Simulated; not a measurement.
# Single-point calculation of LaYbPd6B2 (part 1 of 3)

- system: LaYbPd6B2 (20 atoms in the cell)
- method: DFT PBEsol, scalar-relativistic, plane waves, PAW, spin-polarised

It belongs to a series of runs on one base structure; here: search for the state of the open shells. Figures and captions count atoms from 1; the log counts them from 0 in places.

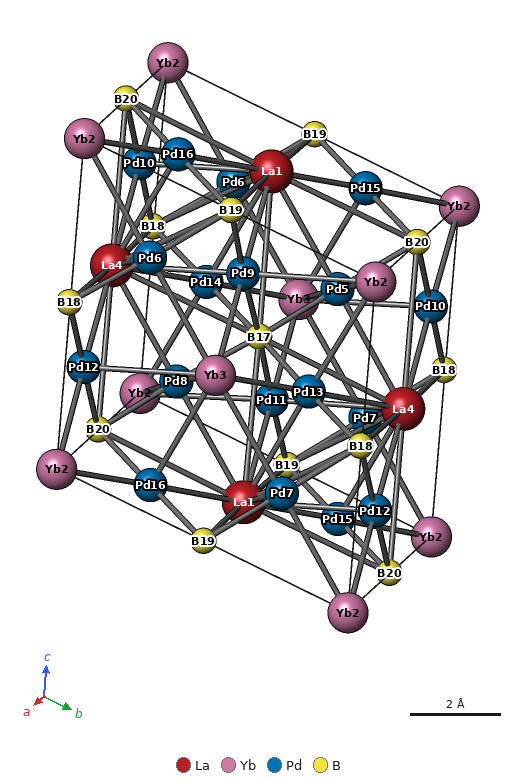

The structure as given in the input (ball-and-stick view of the cell of the calculation, seen slightly off an axis; atoms are numbered from 1 in the order of the input).

Key numbers:

```tsv
quantity	value
outcome	converged
electrons treated	298
free energy	−123175.2329 eV
Fermi energy	16.954 eV
gap on the k-point mesh	0.07 eV
net moment of the cell	0.21 μB
integrated absolute moment	0.87 μB
largest force (length of the vector)	0.715 eV/Å
hardware	8 threads of Arm Neoverse V1, 24 GiB of memory available, shared host
wall time	38 s (CPU time 4.5 min)
peak memory	0.85 GiB
```

Remarks:

The k-point mesh is coarse (a preliminary or cheap run), so energies and forces are approximate. The electronic state found may not be the lowest one. The program warns: the state was not tested for a lower one.

The input:
```yaml
crystal:
  lattice:
    - [-4.2956477476, 4.2956477476, 4.2956477476]
    - [4.2956477476, -4.2956477476, 4.2956477476]
    - [4.2956477476, 4.2956477476, -4.2956477476]
  atoms:
    - { symbol: La, position: [0.4972949708, 0.4992935383, -0.0011786977] }
    - { symbol: Yb, position: [-0.0009269598, 0.0010615262, -0.0027082103], spin: 1.0 }
    - { symbol: Yb, position: [-0.0010228761, 0.4984248588, 0.4972531152], spin: 1.0 }
    - { symbol: La, position: [0.4985042956, -0.0003966548, 0.4982762203] }
    - { symbol: Pd, position: [0.5002877038, 0.749913007, 0.7527199118] }
    - { symbol: Pd, position: [0.0009308243, 0.2506229985, 0.745818405] }
    - { symbol: Pd, position: [-0.0010724532, 0.750139346, 0.2494907186] }
    - { symbol: Pd, position: [0.4947505996, 0.2429507432, 0.2521780807] }
    - { symbol: Pd, position: [0.7465432242, 0.4976840415, 0.7472409139] }
    - { symbol: Pd, position: [0.2534781671, -0.0004281847, 0.7517082679] }
    - { symbol: Pd, position: [0.2554361851, 0.5019893118, 0.254214046] }
    - { symbol: Pd, position: [0.7481097982, -0.0019105001, 0.2476226543] }
    - { symbol: Pd, position: [0.7489175381, 0.7467204152, 0.4985983189] }
    - { symbol: Pd, position: [0.2528008487, 0.2531254971, 0.5021073252] }
    - { symbol: Pd, position: [0.2574580332, 0.752899983, 0.0033817476] }
    - { symbol: Pd, position: [0.7523186754, 0.2519832288, 0.0019667044] }
    - { symbol: B, position: [0.5061052722, 0.5062398797, 0.5048823245] }
    - { symbol: B, position: [-0.0013973866, -0.0040028386, 0.500190973] }
    - { symbol: B, position: [-0.002833413, 0.5039583032, -0.0010456538] }
    - { symbol: B, position: [0.5065644611, 0.0014175486, 0.0053657013] }
basis:
  ecutwfc: 420
kpoints:
  mp_grid: { grid: [1, 1, 1], shift: [0.0, 0.0, 0.0] }
hamiltonian:
  xc: pbesol
scf:
  occupations: { method: gaussian, width: 0.05 }
output:
  forces: true
  stress: true
  eigenvalues: true
  populations: true
  hubbard: { sites: [{ species: Yb, l: f }] }
magnetization:
  spin_polarized: true
```

Run as:
```bash
dft run input.yaml --threads 8 --pin off --max-ram 14336MiB --backend cpu --events-out ev --progress --plain --runs-dir out
```

Output:
```
Warning: where an SCF of this run starts from atoms to list the orders of its open shells, Yb (sites 1, 2, from 0) starts with 0.44 μB on its 4f shell and 0.44 μB on its 5d shell, in the place of the 1.00 μB that the deck gives it: its open shells can hold no more by Hund's first rule. To start from spheres of the given moment, type scf.initial_density.shell_occupations: []
La: projections on atomic orbitals take those of the free atom [Kr 4d10] 4f0 5s2 5p6 5d1 6s2, of charge +0.00 (hamiltonian.pseudopotentials.projection_atoms); the dataset's partial waves leave at most 1.9e-5 of an orbital's norm unspanned inside its sphere
Yb: projections on atomic orbitals take those of the free atom [Kr 4d10] 4f14 5s2 5p6 5d0 6s2, of charge +0.00 (hamiltonian.pseudopotentials.projection_atoms); the dataset's partial waves leave at most 1.5e-4 of an orbital's norm unspanned inside its sphere
Engine: dft, aarch64-unknown-linux-gnu
Pseudopotentials: kind: paw
Pseudopotential: La, paw, valence charge 11, recommended cutoff 420 eV (normal), La.paw
Pseudopotential: Yb, paw, valence charge 24, recommended cutoff 420 eV (normal), Yb.paw
Pseudopotential: Pd, paw, valence charge 18, recommended cutoff 420 eV (normal), Pd.paw
Pseudopotential: B, paw, valence charge 3, recommended cutoff 420 eV (normal), B.paw
Functional definition: PBEsol
  exchange = pbesol_x
  correlation = pbesol_c
Crystal: 20 atoms, lattice volume = 317.063 Å³
Basis set: ecut = 420 eV, 6339 PW (Γ), exchange–correlation on 100×100×100 points (8 copies of the dense FFT grid, shifted against one another)
Bands: 180, of which v1, the nominal top of the filled ones, is band 149 counted from 1 (148 counted from 0)
Symmetry: 1 space group operations
Space group: P1 (ITA 1), of the structure as read, at distance tolerance 6.8e-5 Å
Magnetic group: BNS 1.1 (UNI 1), of the structure as read, at distance tolerance 6.8e-5 Å
k-points: 1
Non-local potential: La, projectors of the file, l = 0: 3, l = 1: 2, l = 2: 2, l = 3: 3
Non-local potential: Yb, projectors of the file, l = 0: 3, l = 1: 2, l = 2: 2, l = 3: 3
Non-local potential: Pd, projectors of the file, l = 0: 2, l = 1: 2, l = 2: 2, l = 3: 1
Non-local potential: B, projectors of the file, l = 0: 2, l = 1: 2, l = 2: 1
PAW form: soft (Blöchl's): semilocal exchange-correlation on the pseudo side does not see the compensation charge
PAW frozen core: La, regenerated for the run's functional, and the local potential with it (the file was generated under x = pbe(κ = 0.804, μ = 0.2195149727645171), c = pbe(β = 0.06672455060314922))
PAW frozen core: Yb, regenerated for the run's functional, and the local potential with it (the file was generated under x = pbe(κ = 0.804, μ = 0.2195149727645171), c = pbe(β = 0.06672455060314922))
PAW frozen core: Pd, regenerated for the run's functional, and the local potential with it (the file was generated under x = pbe(κ = 0.804, μ = 0.2195149727645171), c = pbe(β = 0.06672455060314922))
PAW frozen core: B, regenerated for the run's functional, and the local potential with it (the file was generated under x = pbe(κ = 0.804, μ = 0.2195149727645171), c = pbe(β = 0.06672455060314922))
PAW one-centre angular grid: La, 590 points (default); XC on 64 Gauss nodes
PAW one-centre angular grid: Yb, 590 points (default); XC on 64 Gauss nodes
PAW one-centre angular grid: Pd, 590 points (default); XC on 64 Gauss nodes
PAW one-centre angular grid: B, 110 points (default); XC on 64 Gauss nodes
Initial density: superposition of atomic densities (chi_scale 0.1, normalization cell, long waves kept (reshape's long-wave potential 0.01 eV rms))
Starting moments: Σ|m| = 2 μB on 2 of 20 sites
Initial wavefunctions: pseudopotential atomic-orbital guess
Functional: x = pbesol(κ = 0.804, μ = 0.12345679012345678), c = pbesol(β = 0.046)
```
